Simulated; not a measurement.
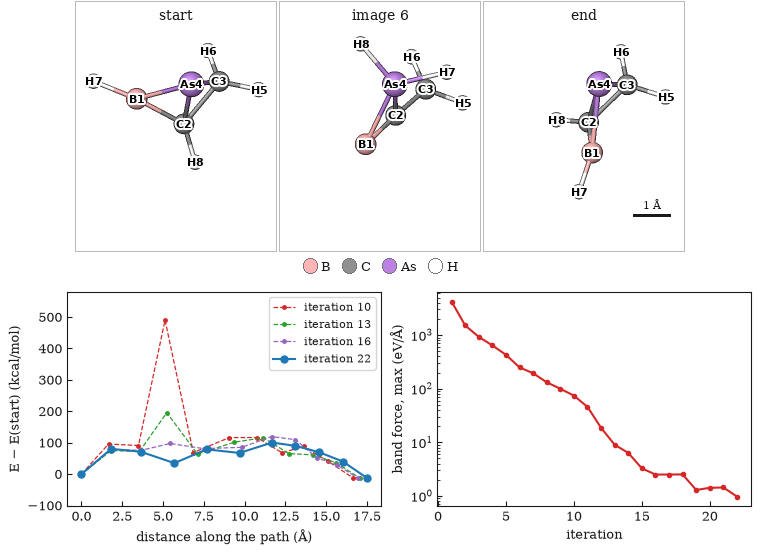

A nudged-elastic-band calculation for C2H4AsB. Images are numbered from 0 (start) to 10 (end). The plot follows the band through its iterations. A ball-and-stick model, seen from a free direction.

Computed with RKS PBE0-D4/def2-SVP. Set-up: 9 movable images; climbing image; force threshold 0.05 eV/Å; iteration limit 22; spring constant 0.5 eV/Å²; starting path through a guess of the saddle point.

Did the band converge, and can the barrier be trusted?

Answer. The result isn't final. The band hadn't converged when the run stopped after 22 iterations. The largest component of the band force went from 4200 to 0.97 eV/Å. The barrier read from it is provisional: over the last two iterations the highest image moved from 108.9 kcal/mol to 100.5 kcal/mol. The largest force component is 1.50 eV/Å at the start and 0.02 eV/Å at the end; unless such forces sit on atoms held in place, that end is no minimum, and the barrier measured from it can be far off. The first iteration put the highest image at 16124.1 kcal/mol. The highest point, image 6, lies 100.5 kcal/mol above the start and 112.5 kcal/mol above the end; the end is at −12.1 kcal/mol relative to the start. The profile has 3 maxima (images 1, 4, 6) with a dip at image 3, 5 (+35.0 kcal/mol, +67.5 kcal/mol), which on an unconverged band is provisional.

Time and hardware: the PBE0-D4/def2-SVP path search behind this (8 atoms in its input) lasted 23 min of wall time on one thread of Arm Neoverse N1, with a peak memory of 0.22 GiB. The command was `dft run input.yaml --threads 1 --pin off --max-ram 2048MiB --backend cpu --events-out ev --progress --plain --runs-dir out`. The host was shared, so the time is rough. The program was a development build.
